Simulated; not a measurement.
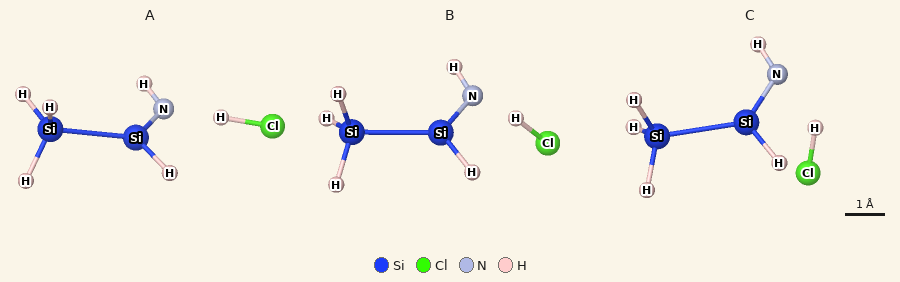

3 geometries from one relaxation of Si2NH6Cl, in shuffled order. A ball-and-stick model, seen at a tilt.

The run was meant to prepare an end point of a later path (reaction) calculation, from a guessed geometry; whether the relaxed structure still is that end point isn't judged here.

Level of theory: RKS PBE0/6-31G*. Set-up: no spin polarisation; force threshold 0.03 eV/Å; at most 50 steps.

**Order the frames from highest to lowest energy.**

C, B, A. They are steps 0, 9, 25, at +0.354 eV, +0.068 eV relative to the last. The largest move after the best rigid fit is that of the Cl atom, 2.15 Å. Largest moves by element: Cl 2.15 Å, H 1.53 Å, N 1.32 Å, Si 0.56 Å. Among the contacts that change: H–N 2.314 → 1.551 Å, Cl–H 1.314 → 1.388 Å, N–Si 1.612 → 1.621 Å, Si–Si 2.353 → 2.345 Å. Among other motions, groups turn about Si–Si by about 45°. Over 24 accepted moves (25 points after the start) the energy falls by 0.354 eV. Largest force component: 0.31 eV/Å at the start, 0.025 eV/Å at the end. The line search rejected the trial step at point 8 of the run, counted from 0.

Limits of the set-up: the start holds two separate molecules, 2.3 Å apart at their closest, whose relative position is a soft coordinate and is computed without a dispersion correction.

Timing: the PBE0/6-31G* relaxation behind this (10 atoms in its input) needed 63 s on 2 threads of Arm Neoverse V1, with a peak memory of 0.18 GiB. The command was `dft run input.yaml --threads 2 --pin off --max-ram 3072MiB --backend cpu --events-out ev --progress --plain --runs-dir out`. The host was shared, so the time is rough. The program was a development build.
